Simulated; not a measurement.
# C$_{6}$H$_{17}$ClHfN$_{2}$O: what the fields show

```yaml
atoms:
  - { symbol: C, position_ang: [0.2852, -1.6566, 1.9700] }
  - { symbol: C, position_ang: [1.4613, -1.2416, 1.1071] }
  - { symbol: N, position_ang: [1.2850, 0.0262, 0.4175] }
  - { symbol: C, position_ang: [2.5063, 0.3586, -0.2910] }
  - { symbol: C, position_ang: [2.4436, 1.6145, -1.1320] }
  - { symbol: Hf, position_ang: [-0.5079, 1.0059, 0.5268] }
  - { symbol: O, position_ang: [-0.4121, 2.7203, -0.3490] }
  - { symbol: Cl, position_ang: [-1.3901, 1.4072, 2.7258] }
  - { symbol: N, position_ang: [-1.8336, -0.1410, -0.4877] }
  - { symbol: C, position_ang: [-1.6708, -1.3785, -1.2030] }
  - { symbol: C, position_ang: [-3.1858, 0.3649, -0.5516] }
  - { symbol: H, position_ang: [-0.6479, -1.7223, 1.3984] }
  - { symbol: H, position_ang: [0.4655, -2.6478, 2.3899] }
  - { symbol: H, position_ang: [0.1290, -0.9690, 2.8039] }
  - { symbol: H, position_ang: [2.3606, -1.1915, 1.7399] }
  - { symbol: H, position_ang: [1.6614, -2.0305, 0.3641] }
  - { symbol: H, position_ang: [2.7789, -0.4891, -0.9398] }
  - { symbol: H, position_ang: [3.3304, 0.4528, 0.4336] }
  - { symbol: H, position_ang: [1.6756, 1.5420, -1.9061] }
  - { symbol: H, position_ang: [3.4047, 1.7704, -1.6267] }
  - { symbol: H, position_ang: [2.2256, 2.4984, -0.5298] }
  - { symbol: H, position_ang: [-0.7948, 3.3424, -0.9609] }
  - { symbol: H, position_ang: [-2.3153, -2.1717, -0.7944] }
  - { symbol: H, position_ang: [-0.6357, -1.7223, -1.1481] }
  - { symbol: H, position_ang: [-1.9293, -1.2681, -2.2665] }
  - { symbol: H, position_ang: [-3.2852, 1.3022, 0.0099] }
  - { symbol: H, position_ang: [-3.9052, -0.3419, -0.1140] }
  - { symbol: H, position_ang: [-3.4994, 0.5663, -1.5863] }
```

Geometry: PBE0-D4/def2-TZVP; core potentials replace the inner electrons of Hf.

All numbers below come from RKS PBE0-D4/def2-TZVPP.

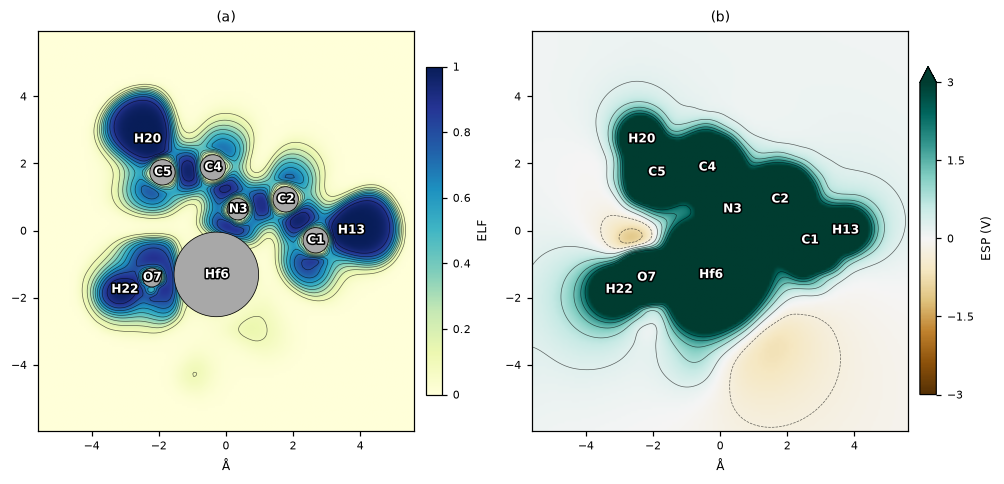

Figure 1. (a) ELF; (b) electrostatic potential on the plane of atoms C2, Hf6 and N3. Grey discs cover the atomic cores in the ELF map.

Interpret the plot.

Answer. The plane passes through C, N, Hf, O and H nuclei. C–N (1.45 Å): the ELF peaks at about 0.90 between the atoms: a covalent bond. C–C (1.51 Å): the ELF peaks at about 0.95 between the atoms, as expected for a shared electron pair. Hf–O (1.93 Å): the ELF peaks at about 0.80 in the valence shell of O, 0.5 Å from its nucleus, and drops to about 0.25 between the two atoms. Hf–N (2.05 Å): the ELF peaks at about 0.90 in the valence shell of N, 0.6 Å from its nucleus, and is about 0.30 at the midpoint. O–H (0.95 Å): the ELF climbs to about 1 towards the hydrogen, as it does in any bond to H (a covalent bond by its length). In this plane, outside the dense part of the molecule, the potential is most negative (−1.1 V) near O7.

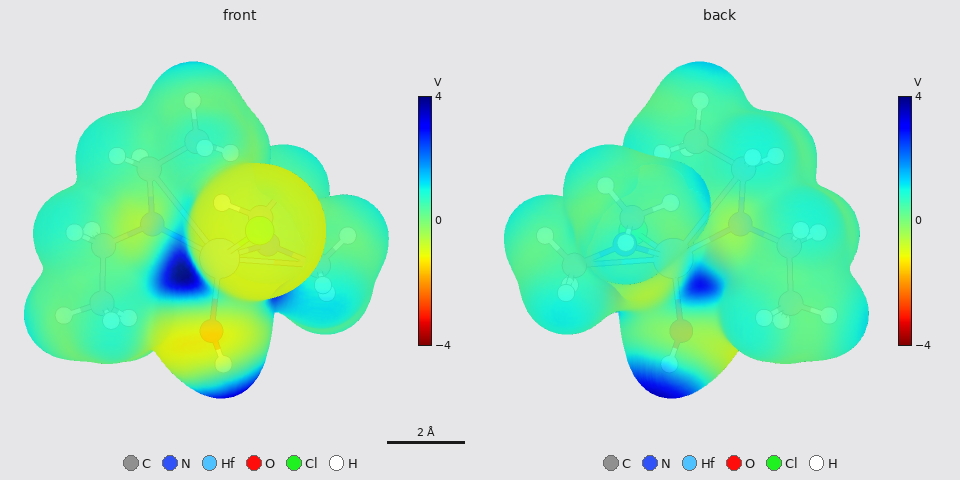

Figure 2. The electrostatic potential painted on the density surface at 0.004 e/bohr³, seen from the front and from behind; red is negative and blue positive.

Where is the surface potential most negative and most positive?

Answer. The most negative region (about −1.2 V) lies over O7, the most positive (about +3.5 V) over Hf6 and H22. O7 is a likely acceptor of a hydrogen bond.

Time and hardware: the PBE0-D4/def2-TZVPP single point behind this (28 atoms in its input) took 2.1 s (wall time) on one NVIDIA H100 GPU, with 11 threads of AMD EPYC 7R13. Launch command: `dft run in.yaml --threads 11 --pin off --events-out ev --progress --plain --max-ram 120832MiB --backend cuda --devices 0, --max-vram 75GiB`. The host was shared with other jobs. The program was a development build.
